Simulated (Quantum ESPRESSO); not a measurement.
# Band structure of P

A single layer of P with a rectangular cell, 2.1 Å from its lowest to its highest nuclei, a = 4.627 Å and b = 3.304 Å in the plane. The plot shows bands computed with PBE in Quantum ESPRESSO (a plane-wave cutoff of 490 eV). Dots are the computed points. Zero is the top of the valence band.

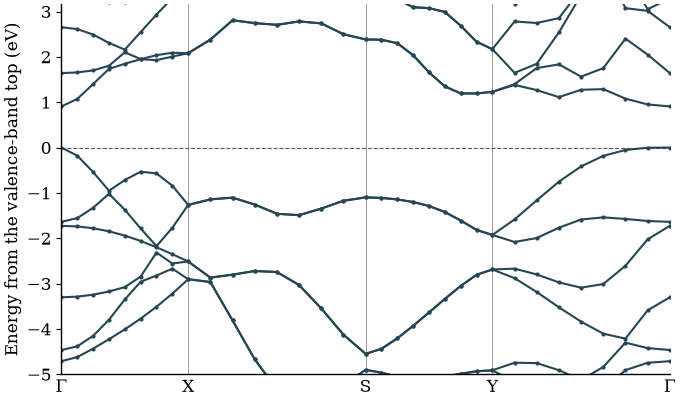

Both band edges lie at Γ on this path. The gap is 0.91 eV and direct on this path, to within 0.01 eV. PBE as a rule gives too small a gap, so the measured one is probably larger.

Wall times in the study that this comes from, which may hold more runs than are used here (Quantum ESPRESSO's pw.x, PBE, P, 4 atoms, cutoff 36 Ry), all on 8 MPI ranks of Arm Neoverse V1, shared host:

| run | k-mesh | wall time |
| --- | --- | --- |
| SCF | 8×10×1 | 7.9 s |
| bands at fixed density | – | 3.8 s |

Each time is that of one step. Some steps read the files of earlier runs, which need not all be listed here.

[This study's Quantum ESPRESSO runs used version 7.5.]
